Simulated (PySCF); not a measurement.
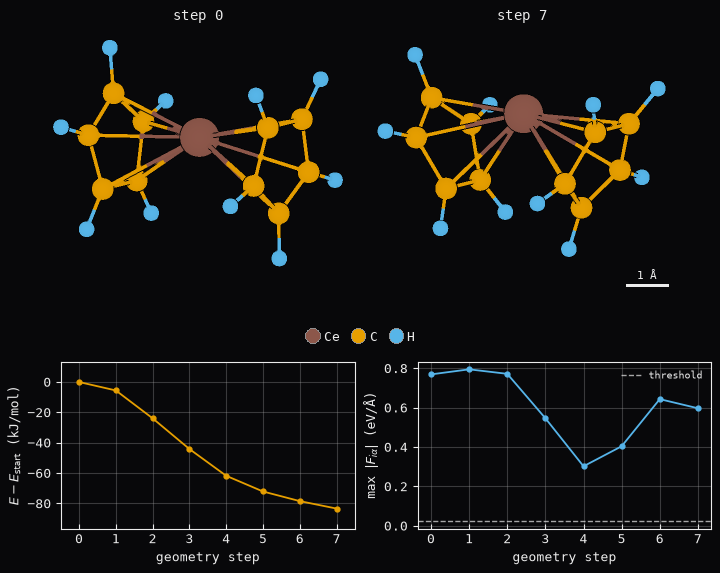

First and last geometry of a relaxation of C$_{10}$H$_{10}$Ce (charge +2), with the history of the run. Style: ball-and-stick. Shown at a tilt.

The start is a saddle point found before, displaced along its imaginary mode.

These are results of RKS B3LYP, Ce lcecp-2-SVP with ECP46, C def2-SVP, H def2-SVP; non-relativistic Hamiltonian with scalar-relativistic core potentials; density fitting (PySCF 2.14.0), not measurements.

Input file:
```
mol = gto.M(atom='''
Ce    -0.00000     0.19087    -0.00000
C     -0.00133     1.00848     2.49293
C     -1.15543     0.16909     2.42370
C     -0.71372    -1.18657     2.31292
C      0.71126    -1.18657     2.31368
C      1.15285     0.16909     2.42493
H     -0.00139     2.10197     2.59969
H     -2.19503     0.50610     2.49838
H     -1.35507    -2.07006     2.33680
H      1.35259    -2.07006     2.33824
H      2.19237     0.50610     2.50071
C      0.00122    -1.41783    -2.29434
C     -1.15216    -0.58068    -2.36356
C     -0.71235     0.77636    -2.47434
C      0.71498     0.77636    -2.47358
C      1.15467    -0.58068    -2.36234
H      0.00123    -2.50937    -2.30984
H     -2.19067    -0.91889    -2.41114
H     -1.35529     1.66059    -2.57273
H      1.35802     1.66060    -2.57128
H      2.19323    -0.91888    -2.40881''',
    basis={'Ce': 'lcecp-2-SVP', 'C': 'def2-SVP', 'H': 'def2-SVP'},
    ecp={'Ce': 'lcecp-2-SVP'},
    charge=2, spin=0)
mf = dft.RKS(mol, xc='B3LYP')
mf.grids.atom_grid = (50, 194)  # f atoms: at least (60, 302), unpruned
mf = mf.density_fit()  # Ce AutoAux, C def2-universal-JKFIT, H def2-universal-JKFIT
mf.conv_tol = 1e-08; mf.max_cycle = 55
mf.kernel(dm0)
# quasi-Newton relaxation in Cartesian coordinates to a largest gradient under 0.00045 Eh/bohr, steps kept in the point group
```

Launched with:
```bash
OMP_NUM_THREADS=4 python run.py
```

Q: Read the history and describe the run.

A: The run was cut off at its time limit before the relaxation converged, so the last structure is only a point on the way. H17 moves most after the best rigid fit: 1.00 Å. Largest moves by element: H 1.00 Å, C 0.62 Å, Ce 0.57 Å. Near-neighbour distances that change, for instance: Ce1–C4 2.785 → 2.671 Å, Ce1–C12 2.802 → 2.693 Å, Ce1–C13 2.740 → 2.661 Å, Ce1–C2 2.624 → 2.670 Å. Among the angles between lasting bonds that change: Ce1–C2–H7 113.7° → 118.4°, Ce1–C3–C4 78.7° → 74.5°, Ce1–C15–C16 78.5° → 74.3°. After 7 geometry steps the energy has fallen by 83.4 kJ/mol. Largest force component: 0.77 eV/Å at the start, 0.6 eV/Å at the end.

```csv
step,"E − E(0), kJ/mol","largest force component, eV/Å"
0,0.00,0.7691
1,-5.57,0.7947
2,-23.93,0.7719
3,-44.14,0.5463
4,-61.77,0.3023
5,-72.11,0.4040
6,-78.45,0.6434
7,-83.36,0.5971
```

Run time: the PySCF run behind this (21 atoms in its input) was stopped at its time limit after 13 min of wall time on 4 threads of Intel Xeon Platinum 8488C (Sapphire Rapids). The host was shared, so the time is rough.
